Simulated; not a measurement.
**Single-point calculation, with input and output: C$_{2}$H$_{5}$FOSi (charge −1)**

The run: single-point calculation of C$_{2}$H$_{5}$FOSi, charge −1, multiplicity 2. Method and program: UKS PBE0/aug-cc-pVTZ.

The geometry comes from this level: PBE0-D4/def2-TZVP.

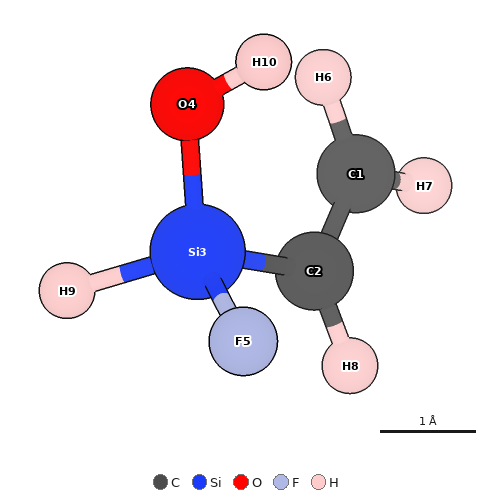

Figure 1. The structure (ball-and-stick view, seen at a tilt; atoms are numbered from 1 in the order of the input).

The input:
```yaml
crystal:
  periodic: [false, false, false]
  atoms:
    - {symbol: C, position_ang: [-1.098109, 0.447293, 1.114105]}
    - {symbol: C, position_ang: [-0.628326, 0.706164, -0.104103]}
    - {symbol: Si, position_ang: [0.596838, -0.388377, -0.952306]}
    - {symbol: O, position_ang: [1.350765, -1.383599, 0.099428]}
    - {symbol: F, position_ang: [1.651084, 0.570459, -1.679103]}
    - {symbol: H, position_ang: [-0.777672, -0.426697, 1.675041]}
    - {symbol: H, position_ang: [-1.825173, 1.088156, 1.604871]}
    - {symbol: H, position_ang: [-0.994494, 1.591941, -0.621161]}
    - {symbol: H, position_ang: [0.016060, -1.263684, -1.989099]}
    - {symbol: H, position_ang: [1.792224, -0.992754, 0.855326]}
basis:
  gaussian: {orbitals: aug-cc-pVTZ, final_grid: {core_spheres: 8, valence_spheres: 7, degree: 23}}
total_charge: -1
magnetization: {spin_polarized: true, initial_magnetization: 1}
hamiltonian: {xc: {name: PBE0}}
outputs: {forces: true}
```

Command:
```bash
dft run in.yaml --threads 4 --pin off --events-out ev --progress --plain --max-ram 10444MiB
```

Log:
```
Error: YAML parse error: error: line 19 column 1: unknown field `outputs`, expected one of crystal, accuracy, basis, kpoints, hamiltonian, magnetization, projection, total_charge, correlation, batch, efield, external_charges, scf, relax, neb, saddle, md, ramp, phonons, dielectric, real_time, elastic, magnetic_configurations, gw, evaluate, workflow, output, checkpoint, execution
  --> <input>:19:1
   |
17 | magnetization: {spin_polarized: true, initial_magnetization: 1}
18 | hamiltonian: {xc: {name: PBE0}}
19 | outputs: {forces: true}
   | ^ unknown field `outputs`, expected one of crystal, accuracy, basis, kpoints, hamiltonian, magnetization, projection, total_charge, correlation, batch, efield, external_charges, scf, relax, neb, saddle, md, ramp, phonons, dielectric, real_time, elastic, magnetic_configurations, gw, evaluate, workflow, output, checkpoint, execution
```

Outcome:

```csv
quantity,value
outcome,refused by the program
hardware,"4 threads of Intel Xeon @ 2.80GHz, 23 GiB of memory available, shared host"
```

What went wrong:

The input was spoiled on purpose: key. The program refused the input: “YAML parse error: error: line 19 column 1: unknown field `outputs`, expected one of crystal, accuracy, basis, kpoints, hamiltonian, magnetization, projection, total_charge, correlation, batch, efield, external_charges, scf, relax, neb, saddle, md, ramp, phonons, dielectric, real_time, elastic, magnetic_configurations, …”

Time and hardware: the run behind this (10 atoms in its input) lasted 0.05 s of wall time on 4 threads of Intel Xeon at 2.8 GHz. The machine was shared, and the program was a development build.
